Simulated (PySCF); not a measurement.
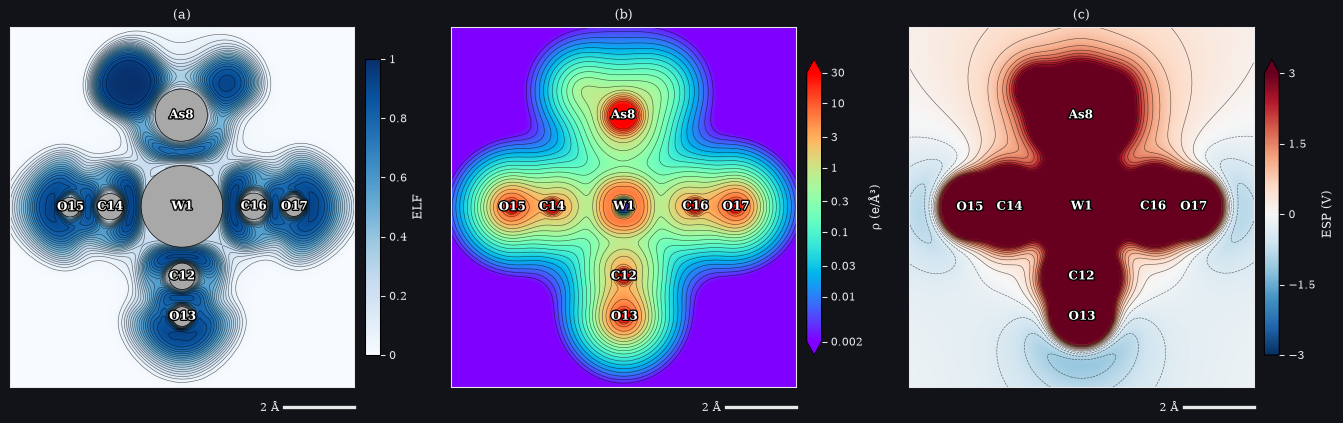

C$_{4}$H$_{6}$As$_{2}$O$_{4}$W (cis-W(AsH3)2(CO)4). (a) electron localisation function; (b) electron density; (c) molecular electrostatic potential on the plane of atoms C12, W1 and C16. Grey discs cover the atomic cores in the ELF map.

Geometry: PBE0-D3(BJ)/def2-SVP; core potentials replace the inner electrons of W.

Method: B3LYP/def2-SVPD, SCF density, gas phase, scalar-relativistic core potentials on the heavy atoms in PySCF 2.14.0.

```xyz
17

W    -0.4365   -0.0191   -0.4332
As   -0.4430   -0.1039    2.1758
H     0.7573    0.3060    3.0117
H    -0.6987   -1.4152    2.8890
H    -1.4612    0.7183    2.9372
C    -0.4577    0.0369   -2.4325
O    -0.4683    0.0657   -3.5840
As    2.1666    0.1759   -0.4702
H     2.8588    1.4129    0.0676
H     2.9016    0.1236   -1.7928
H     3.0425   -0.8292    0.2534
C    -2.4318   -0.1572   -0.4285
O    -3.5812   -0.2362   -0.4335
C    -0.5833    2.0277   -0.3596
O    -0.6720    3.1721   -0.3233
C    -0.2951   -2.0667   -0.4918
O    -0.2266   -3.2125   -0.5251
```

> Read the bonding off the picture.

- The section cuts through W, As, C and O sites.
- C–O (1.15 Å): the density is about 3.9 e/Å³ at the midpoint; the ELF peaks at about 0.90 between the atoms (a multiple bond).
- C–W (2.00 Å): ρ is about 0.85 e/Å³ halfway; the ELF peaks at about 0.90 in the valence shell of C, 0.6 Å from its nucleus, and is about 0.20 at the midpoint.
- As–W (2.61 Å): ρ at the midpoint is about 0.4 e/Å³; the ELF peaks at about 0.75 between the atoms.
- C–W (2.05 Å): ρ is about 0.74 e/Å³ halfway; the ELF peaks at about 0.95 in the valence shell of C, 0.6 Å from its nucleus, and is about 0.15 at the midpoint.
- The ELF also peaks beside O13, O17 and O15, away from the bonds: lone-pair regions.
- Outside the dense part of the molecule the potential is most negative (−1.1 V) near O13.

Run time: the TDDFT B3LYP/def2-SVPD run behind this (17 atoms in its input) took 1.7 min on 2 threads of Intel Xeon Platinum 8488C, with a peak memory of 2.2 GiB. The host was shared with other jobs.
